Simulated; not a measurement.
# Barriers and T(E) in Si/CaF2/CoSi2, part 6 of 6

Aim: where the metal's Fermi level sits in the semiconductor's gap in Si/CaF2/CoSi2, and what the stack passes. The semiconductor is Si diamond(111), undoped, with its far face capped by hydrogen, and the metal is CoSi2 fluorite(111), with CaF2 fluorite(111) between them (whole trilayers). After relaxation the nearest pair at the metal is Si–F at 3.82 Å, at a slant, too long for a bond. The common net has a side of 3.882 Å, which strains the semiconductor by +0.4 %, the layer between by -0.4 % and the metal by +2.4 %, against typed lattice constants near PBE's. The first steps treat the bulk crystals alone.

PBE DFT, plane waves, PAW files (the session's first sound run).

So far. Step 6 (T(E) from the semiconductor into the metal, atomic …): The semiconductor's channels close between -0.30 and +0.35 eV. In the worse lead the potential repeats within 11 meV, which the program lets pass. Step 7 (The contact's transmission, atomic planes in the …): The semiconductor's channels close between -0.30 and +0.35 eV. In the worse lead the potential repeats within 11 meV, which the program lets pass.

## 8. Side by side

Times are for 8 threads of Arm Neoverse V2, shared host. The series side by side:

| no. | gap between the electrodes (Å) | potential step in the lower lead (meV) | time | memory (GiB) |
| --- | --- | --- | --- | --- |
| 1 | 10.87 | 0.7 | 4.7 min | 10 |
| 2 | 14.05 | 0.8 | 5.3 min | 11 |
| 3 | 17.23 | 0.7 | 5.8 min | 12 |

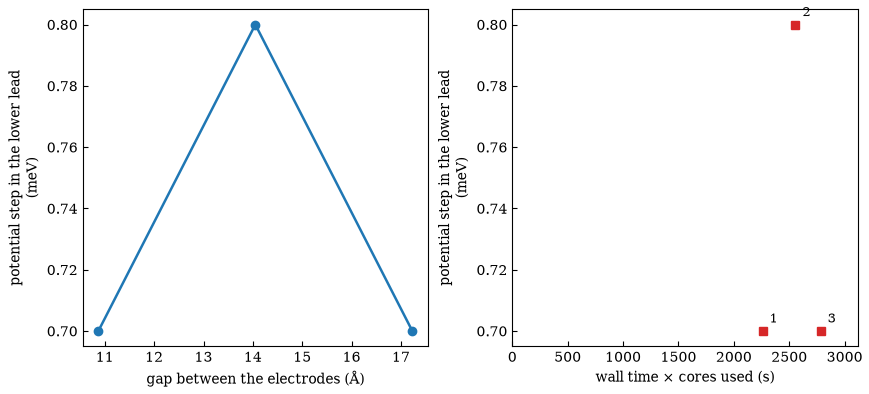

The series as plots; the last panel sets the first result against cost, with the runs numbered as in the table.

The runs together. Transmission, zone mean against energy, zero at the Fermi level:

| energy (eV) | 10.87 | 14.05 | 17.23 |
| --- | --- | --- | --- |
| -2.5000 | 1.3e-5 | 4.1e-7 | 6.8e-9 |
| -2.3000 | 4.9e-5 | 1.7e-6 | 2.3e-8 |
| -2.2500 | 2.4e-5 | 8.0e-7 | 1.5e-8 |
| -2.0000 | 5.4e-6 | 1.3e-7 | 3.1e-9 |
| -1.7500 | 3.9e-6 | 8.9e-8 | 1.8e-9 |
| -1.5000 | 3.1e-6 | 7.1e-8 | 1.5e-9 |
| -1.4500 | 4.6e-5 | 1.3e-6 | 3.1e-8 |
| -1.2500 | 1.8e-6 | 4.4e-8 | 9.3e-10 |
| -1.0000 | 1.8e-6 | 4.3e-8 | 9.3e-10 |
| -0.7500 | 2.0e-6 | 4.4e-8 | 9.2e-10 |
| -0.5000 | 1.3e-6 | 3.1e-8 | 7.1e-10 |
| -0.2500 | 0 | 0 | 0 |
| 0.0000 | 0 | 0 | 0 |
| 0.2500 | 0 | 0 | 0 |
| 0.5000 | 3.0e-8 | 1.3e-10 | 1.0e-12 |
| 0.7500 | 1.9e-8 | 9.9e-11 | 7.7e-13 |
| 1.0000 | 1.6e-7 | 1.5e-9 | 1.5e-11 |
| 1.2500 | 2.8e-7 | 3.3e-9 | 4.1e-11 |
| 1.5000 | 7.5e-6 | 1.9e-7 | 6.3e-9 |
| 1.7500 | 1.7e-5 | 3.6e-7 | 1.2e-8 |
| 2.0000 | 2.0e-5 | 6.0e-7 | 2.1e-8 |
| 2.2500 | 1.5e-4 | 7.3e-6 | 3.9e-7 |
| 2.4500 | 8.5e-5 | 2.7e-6 | 1.3e-7 |
| 2.5000 | 7.1e-5 | 2.7e-6 | 1.4e-7 |

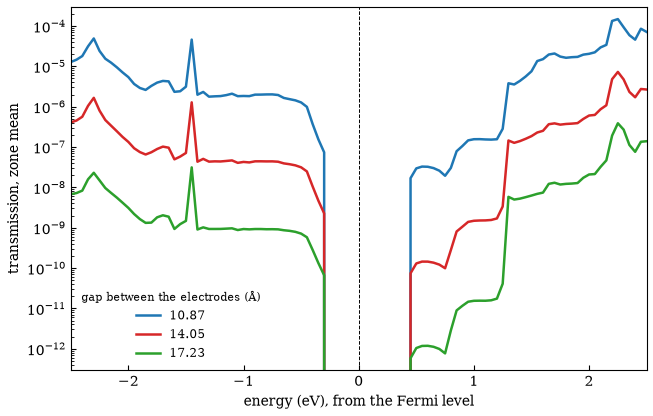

Transmission, zone mean against energy.

## 9. The first cell with another functional, cutoff 500 eV

This step: r2SCAN DFT, plane waves, PAW files; ballistic transmission by layer matching between semi-infinite leads.

System of this step: Si/CaF2/CoSi2. The cell holds 54 atoms: 38 Si, 4 F, 2 Ca, 9 Co and 1 H. Its edges and angles: a = 3.882 Å, b = 3.882 Å, c = 95.103 Å, α = 90.0°, β = 90.0°, γ = 120.0°. Regions: left electrode, 20 atoms (20 Si); barrier, 6 atoms (4 F and 2 Ca); right electrode, 27 atoms (18 Si and 9 Co). Vacuum lies along c.

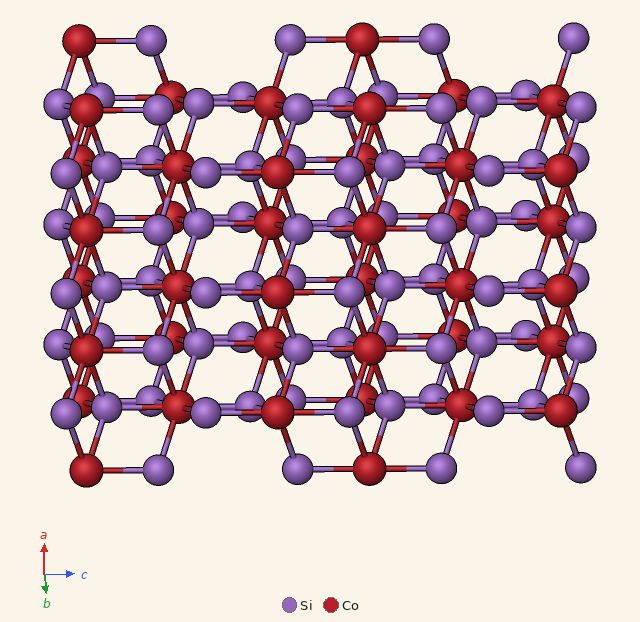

The cell of this step (silicon purple, fluorine orange, calcium teal, cobalt red, hydrogen green). Drawn is a stretch of 17 Å of the 67 Å that the atoms span along c, seen along the normal of the ac plane, with neighbouring cells across it.

r2SCAN opens the gap somewhat, so the first cell is run again with it to see how the barriers share the change.

The input, input.yaml:

```yaml
crystal:
  lattice:
    - [3.882, 0.0, 0.0]
    - [-1.941, 3.3619106175, 0.0]
    - [0.0, 0.0, 95.102785746]
  atoms:
    - { symbol: Si, position: [0.66666667, 0.33333333, 0.162981556] }
    - { symbol: Si, position: [0.0, 0.0, 0.171228631] }
    - { symbol: Si, position: [0.0, 0.0, 0.1961404178] }
    - { symbol: Si, position: [0.33333333, 0.66666667, 0.2043874928] }
    - { symbol: Si, position: [0.33333333, 0.66666667, 0.2292992797] }
    - { symbol: Si, position: [0.66666667, 0.33333333, 0.2375463547] }
    - { symbol: Si, position: [0.66666667, 0.33333333, 0.2624581415] }
    - { symbol: Si, position: [0.0, 0.0, 0.2707052165] }
    - { symbol: Si, position: [0.0, 0.0, 0.2956170033] }
    - { symbol: Si, position: [0.33333333, 0.66666667, 0.3038640783] }
    - { symbol: Si, position: [0.33333333, 0.66666667, 0.3287758652] }
    - { symbol: Si, position: [0.66666667, 0.33333333, 0.3370229402] }
    - { symbol: Si, position: [0.66666667, 0.33333333, 0.361934727] }
    - { symbol: Si, position: [0.0, 0.0, 0.370181802] }
    - { symbol: Si, position: [0.0, 0.0, 0.3950935889] }
    - { symbol: Si, position: [0.33333333, 0.66666667, 0.4033406638] }
    - { symbol: Si, position: [0.33333333, 0.66666667, 0.4282524507] }
    - { symbol: Si, position: [0.66666667, 0.33333333, 0.4364995257] }
    - { symbol: Si, position: [0.66666667, 0.33333333, 0.4615916203] }
    - { symbol: Si, position: [0.0, 0.0, 0.4683282603] }
    - { symbol: F, position: [0.33333333, 0.66666667, 0.4994889903] }
    - { symbol: Ca, position: [0.66666667, 0.33333333, 0.5082962702] }
    - { symbol: F, position: [0.0, 0.0, 0.5166086204] }
    - { symbol: F, position: [0.66666667, 0.33333333, 0.5331270984] }
    - { symbol: Ca, position: [0.0, 0.0, 0.5417183166] }
    - { symbol: F, position: [0.33333333, 0.66666667, 0.5500216877] }
    - { symbol: Si, position: [0.66666667, 0.33333333, 0.5825924306] }
    - { symbol: Co, position: [0.0, 0.0, 0.5888597966] }
    - { symbol: Si, position: [0.33333333, 0.66666667, 0.596547059] }
    - { symbol: Si, position: [0.0, 0.0, 0.613275257] }
    - { symbol: Co, position: [0.33333333, 0.66666667, 0.6209263951] }
    - { symbol: Si, position: [0.66666667, 0.33333333, 0.6285775332] }
    - { symbol: Si, position: [0.33333333, 0.66666667, 0.6453057312] }
    - { symbol: Co, position: [0.66666667, 0.33333333, 0.6529568693] }
    - { symbol: Si, position: [0.0, 0.0, 0.6606080074] }
    - { symbol: Si, position: [0.66666667, 0.33333333, 0.6773362054] }
    - { symbol: Co, position: [0.0, 0.0, 0.6849873435] }
    - { symbol: Si, position: [0.33333333, 0.66666667, 0.6926384816] }
    - { symbol: Si, position: [0.0, 0.0, 0.7093666797] }
    - { symbol: Co, position: [0.33333333, 0.66666667, 0.7170178177] }
    - { symbol: Si, position: [0.66666667, 0.33333333, 0.7246689558] }
    - { symbol: Si, position: [0.33333333, 0.66666667, 0.7413971539] }
    - { symbol: Co, position: [0.66666667, 0.33333333, 0.7490482919] }
    - { symbol: Si, position: [0.0, 0.0, 0.75669943] }
    - { symbol: Si, position: [0.66666667, 0.33333333, 0.7734276281] }
    - { symbol: Co, position: [0.0, 0.0, 0.7810787662] }
    - { symbol: Si, position: [0.33333333, 0.66666667, 0.7887299042] }
    - { symbol: Si, position: [0.0, 0.0, 0.8054581023] }
    - { symbol: Co, position: [0.33333333, 0.66666667, 0.8131092404] }
    - { symbol: Si, position: [0.66666667, 0.33333333, 0.8207603784] }
    - { symbol: Si, position: [0.33333333, 0.66666667, 0.8374885765] }
    - { symbol: Co, position: [0.66666667, 0.33333333, 0.8451397146] }
    - { symbol: Si, position: [0.0, 0.0, 0.8527908527] }
    - { symbol: H, position: [0.66666667, 0.33333333, 0.1472091473] }
kpoints:
  mp_grid: { grid: [8, 8, 1] }
scf:
  occupations: { method: fermi_dirac, width: 0.1 }
  max_iter: 150
hamiltonian:
  xc: r2scan
efield:
  axis: 3
  dipole_correction: true
output:
  transmission:
    kmesh: [12, 12]
    e_range: [-2.5, 2.5]
    de: 0.05
    leads: [[8, 10], [39, 42]]
  dos: { projected: true, e_range: [-6, 5], de: 0.05 }
  write_potential: true
  write_density: true
  volumetric_format: npy
```

Command:

```sh
> dft run input.yaml --threads 8 --pin off --max-ram 24576MiB --backend cpu --events-out ev --progress --plain --runs-dir out
```

Numbers of over 12 decimals in the logs are rounded to 6 here.

The log of the run:

```text
[...]
Crystal: 54 atoms, lattice volume = 1241.180 Å³
Basis set: ecut = 500 eV, 31385 PW (Γ), exchange–correlation on 120×120×2880 points (64 copies of the dense FFT grid, shifted against one another)
Bands: 231, of which v1, the nominal top of the filled ones, is band 177 counted from 1 (176 counted from 0)
Symmetry: 6 space group operations
[...]
k-points: 10 of 64 (time reversal used)
[...]
SCF iter   1: F=—  HF=-77385.300432 eV  |F-HF|=—  |Δ(HF+E_count)|=         —  Δρ=1.28e-2  dr2=1.41e1  dr2_τ=7.59e-1  ethr=1.77e-3  p=-0.066 e·Å  D=-9.58e-3 V/Å  ΔV_dip=0.91 eV  dr2_dipole=4.60e0  V_vac-E_F(+/−)=4.82/3.91 eV  ⟨swp⟩=8.2  Hψ=12329  notcnv=0  defer=157
[...]
SCF iter  25: F=-77386.001898 eV  HF=-77386.001898 eV  |F-HF|=4.07e-8  |Δ(HF+E_count)|=   1.90e-8  Δρ=9.03e-7  dr2=6.22e-8  dr2_τ=6.05e-10  ethr=2.82e-11  p=-0.052 e·Å  D=-7.57e-3 V/Å  ΔV_dip=0.72 eV  dr2_dipole=5.84e-9  V_vac-E_F(+/−)=5.11/4.39 eV  ⟨swp⟩=17.3  Hψ=11590  notcnv=0
SCF 1 converged in 25 iterations: F = -77386.001898 eV  dr2 = 6.22e-8
[...]
transmission: 130 of 1235 steps passed
transmission: 253 of 1235 steps passed
[...]
transmission: 1235 of 1235 steps passed
[...]
SCF converged after 25 iterations
Free energy (F): -77386.001898 eV
[...]
Internal energy: -77385.552094 eV  (E = F + TS)
E sigma→0 (E₀):  -77385.776996 eV
Entropy (-TS):   -0.449803 eV (-8.330 meV/atom)
Fermi energy:    4.535113 eV
Dipole field:    D = -0.007530 V/Å  (p = -0.051649 e·Å, saw-weighted, corrected)
Work function:   Φ+ = 5.1077 eV   Φ− = 4.3916 eV
[...]
--- Band table (eV; the first three rows and the last of 10) ---
  k-point 0: bands = [... 173 lower, 5.8139, 5.8669, 5.9383, 6.0445, 6.1655, 6.1793, 6.2145, 6.2996, ... 50 higher]
  k-point 1: bands = [... 173 lower, 5.2934, 5.5754, 5.7205, 5.8088, 6.0457, 6.1275, 6.1602, 6.2273, ... 50 higher]
  k-point 2: bands = [... 173 lower, 4.4597, 4.6671, 4.6790, 4.7672, 5.0790, 5.3090, 5.3640, 5.5386, ... 50 higher]
  k-point 9: bands = [... 173 lower, 3.7785, 3.9061, 4.0036, 4.0356, 4.0542, 4.0725, 4.3111, 4.6385, ... 50 higher]
--- Transmission ---
  basis      : 139 plane waves across, 65 finite elements along
  points     : 19, standing for a mesh of 12 x 12
[...]
channels       : 0.000000e0 a spin
[...]
slowest decay  : 0.0911 /Å at (0.0000, 0.0000)
[...]
channels       : 1.270833e0 a spin
[...]
slowest decay  : 0.0736 /Å at (0.4167, 0.0833)
  junction   : crystal 0 to crystal 1, 29.69 to 66.67 Å
    transmission   : 0.000000e0 a spin
[...]
```

Elapsed: 7.7 min, on 8 threads of Arm Neoverse V2, shared host; peak memory 15 GiB; 58 min of CPU time.

Numbers from this step:

```
free energy                      : -77386.0019 eV
Fermi energy                     : 4.535 eV
potential step in the lower lead : 1.8 meV
potential step in the upper lead : 12.8 meV
work function, upper face        : 5.108 eV
work function, lower face        : 4.392 eV
dipole along the normal          : -0.05165 e·Å
dipole field                     : -0.007530 V/Å
```

One spin. Table of transmission, zone mean by energy, zero at the Fermi level:

| energy (eV) | transmission, zone mean |
| --- | --- |
| -2.5000 | 9.9e-6 |
| -2.4000 | 3.5e-5 |
| -2.2500 | 9.5e-6 |
| -2.0000 | 2.5e-6 |
| -1.7500 | 3.8e-6 |
| -1.5000 | 2.7e-6 |
| -1.2500 | 1.2e-6 |
| -1.0000 | 1.2e-6 |
| -0.7500 | 9.6e-7 |
| -0.5000 | 2.7e-7 |
| -0.2500 | 0 |
| 0.0000 | 0 |
| 0.2500 | 0 |
| 0.5000 | 0 |
| 0.7500 | 1.9e-8 |
| 1.0000 | 8.0e-8 |
| 1.2500 | 1.3e-7 |
| 1.5000 | 4.4e-7 |
| 1.7500 | 1.1e-5 |
| 1.8500 | 1.7e-5 |
| 2.0000 | 9.8e-6 |
| 2.2500 | 1.7e-5 |
| 2.4000 | 5.5e-5 |
| 2.5000 | 2.9e-5 |

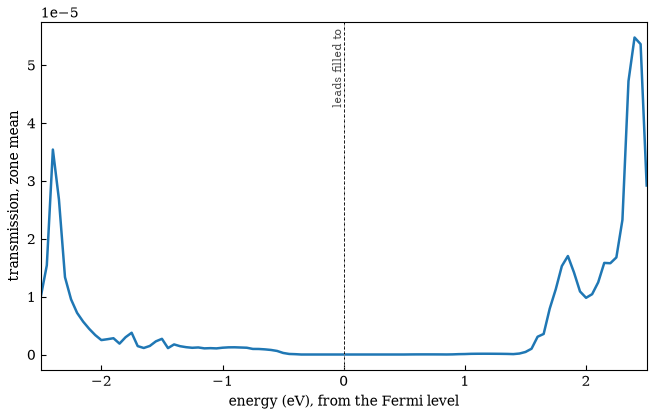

Transmission, zone mean, plotted against energy.

One spin. The open channels, zone mean by energy, zero at the Fermi level:

| energy (eV) | lower lead | upper lead |
| --- | --- | --- |
| -2.5000 | 1.72 | 1.15 |
| -2.2500 | 1.59 | 1.35 |
| -2.0000 | 1.47 | 1.53 |
| -1.7500 | 1.22 | 1.54 |
| -1.5000 | 0.854 | 1.69 |
| -1.2500 | 0.646 | 1.67 |
| -1.0000 | 0.354 | 1.55 |
| -0.7500 | 0.146 | 1.82 |
| -0.5000 | 0.0625 | 1.79 |
| -0.2500 | 0 | 1.58 |
| 0.0000 | 0 | 1.27 |
| 0.2500 | 0 | 1.06 |
| 0.5000 | 0.0417 | 0.979 |
| 0.7500 | 0.292 | 0.854 |
| 1.0000 | 0.583 | 0.653 |
| 1.2500 | 0.75 | 0.556 |
| 1.5000 | 1.15 | 0.389 |
| 1.7500 | 1.49 | 0.674 |
| 2.0000 | 1.99 | 0.924 |
| 2.2500 | 2.19 | 1.17 |
| 2.5000 | 2.12 | 1.59 |

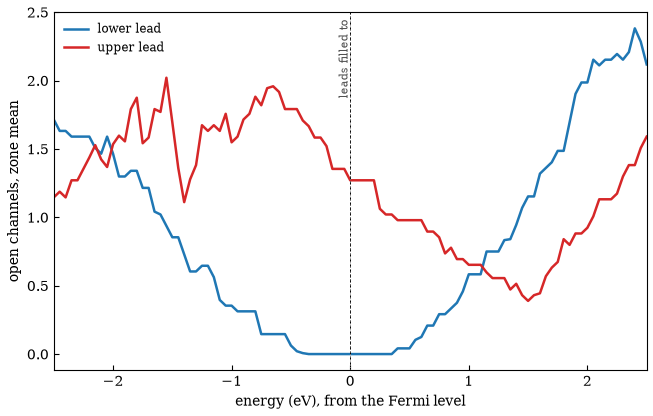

Open channels, zone mean, plotted against energy.

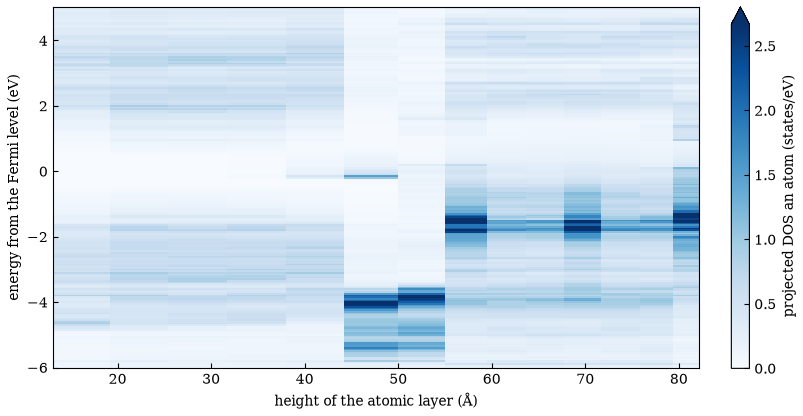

Projected DOS an atom over height of the atomic layer and energy from the Fermi level. Layers: H Si Si Si Si Si Si Si Si Si Si Si Si Si Si Si Si Si Si Si Si F Ca F F Ca F Si Co Si Si Co Si Si Co Si Si Co Si Si Co Si Si Co Si Si Co Si Si Co Si Si Co Si; projections on atoms miss part of the total, and the computed bands can run out at the top of the range; a column is the mean of 4 neighbouring layers, the last of those left over.

The semiconductor's channels close between -0.40 and +0.40 eV. In the worse lead the potential repeats within 13 meV, which the program lets pass.

## 10. Results

- valence edge of the semiconductor lead against the Fermi level, 6 planes: -0.30 eV
- conduction edge of the semiconductor lead against the Fermi level, 6 planes: +0.35 eV
- valence edge of the semiconductor lead against the Fermi level, 9 planes: -0.30 eV
- conduction edge of the semiconductor lead against the Fermi level, 9 planes: +0.35 eV
- valence edge of the semiconductor lead against the Fermi level, 12 planes: -0.30 eV
- conduction edge of the semiconductor lead against the Fermi level, 12 planes: +0.35 eV
- valence edge of the semiconductor lead against the Fermi level, r2SCAN: -0.40 eV
- conduction edge of the semiconductor lead against the Fermi level, r2SCAN: +0.40 eV

The metal's Fermi level lies in the gap of the semiconductor, 0.35 eV under the first conduction channel and 0.30 eV over the last valence one, as read in the lead, away from the contact; bands can bend on the way there. The edges are read from the typed mesh and energy grid, to 0.05 eV at best. Adding 6 atomic planes to the layer under the metal moves the conduction edge by +0.00 eV, about one grid step or less. r2SCAN moves the edges to -0.40 and +0.40 eV, 0.80 eV apart on the grid against 0.65 eV. The semiconductor is undoped and only a few nanometres thick, with its far face capped by hydrogen. A semilocal functional narrows gaps, and the two barriers add up to the gap, so their sum is too small. No spin-orbit coupling, phonons, disorder or image charges enter; the interfaces are ordered, one cell wide and lattice-matched by strain. Semilocal gaps are too small, which can bring a band edge of the barrier nearer to the Fermi level than it is.

[Logs are printed without paths, hosts, clocks, repeated set-up lines and the standing remarks that a program may print on its own settings, such as how far it seeks lower states.]

[Hosts, paths, dates, database ids (printed as entryN), source tags and the programs' standing remarks are cut or masked in the printed files.]
